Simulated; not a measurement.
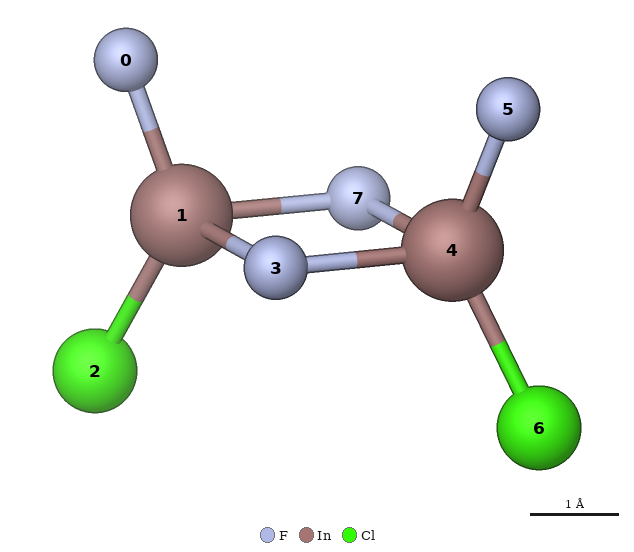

The structure as it stands in the input. Atoms are numbered from 0, in the order of the input.

Input:

```yaml
crystal:
  periodic: [false, false, false]
  atoms:
    - {symbol: F, position_ang: [-0.291979, -1.780111, 2.373148]}
    - {symbol: In, position_ang: [0.644274, -1.323274, 0.765536]}
    - {symbol: Cl, position_ang: [2.448360, -2.269951, -0.243277]}
    - {symbol: F, position_ang: [0.748372, 0.774805, 0.713373]}
    - {symbol: In, position_ang: [-0.720695, 1.328875, -0.683174]}
    - {symbol: F, position_ang: [-2.216180, 1.966030, 0.330372]}
    - {symbol: Cl, position_ang: [0.208179, 2.073162, -2.620154]}
    - {symbol: F, position_ang: [-0.820342, -0.769525, -0.635834]}
basis:
  gaussian: {orbitals: def2-SVP}
hamiltonian: {xc: {name: BLYP}, dispersion: d3bjatm}
md: {timestep: 1 fs, n_steps: 30, ensemble: nvt_nose_hoover, temperature: 300, initial_velocities: maxwell_boltzmann, seed: 964}
```

Command:

```sh
dft run in.yaml --threads 2 --pin off --events-out ev --progress --plain --max-ram 20480MiB --backend cpu
```

Output (its end):

```
mean field -46247.25117679 eV, -1699.5551332343 hartree, gradient 1.9e-5 eV, S^2 0.000000; 1 other end points of the search recorded, 0 dependent functions left out
the calculation of the forces begins
reference -46247.25162545 eV, -1699.5551497223 hartree; 56, 56 occupied and 88, 88 virtual orbitals, 1614 factors
md step    30: t =    30.00 fs  T =   356.6 K  F+E_penalty+E_count = -46247.73082829 eV  E_kin = 0.276554 eV  conserved = -46247.45163458 eV  (31 SCF iters)
Total energy: -46247.73127695 eV, -1699.5727765896 hartree
Atom 0 at    -0.228655    -1.883680     2.506368 Å, force     0.250602     0.185604    -0.618130 eV/Å
Atom 1 at     0.631929    -1.374927     0.779180 Å, force    -0.766577     0.153001     0.196074 eV/Å
Atom 2 at     2.558190    -2.229557    -0.225755 Å, force     0.040000    -0.085778    -0.085709 eV/Å
Atom 3 at     0.785771     0.770012     0.659003 Å, force    -0.040304    -0.040691     0.085633 eV/Å
Atom 4 at    -0.753534     1.375275    -0.698758 Å, force    -0.455627    -0.082916     0.018135 eV/Å
Atom 5 at    -2.266319     2.038405     0.454670 Å, force     0.756105    -0.283597    -0.631700 eV/Å
Atom 6 at     0.306176     2.097241    -2.730138 Å, force    -0.379523    -0.205053     0.614114 eV/Å
Atom 7 at    -0.985649    -0.822098    -0.654726 Å, force     0.595325     0.359429     0.421581 eV/Å
Dipole moment:     0.212923    -0.004935    -0.301870 e Å
```

The run converged.

Run time: the run behind this (8 atoms in its input) took 1.8 min of wall time on 2 threads (processor not recorded). The program was a development build.
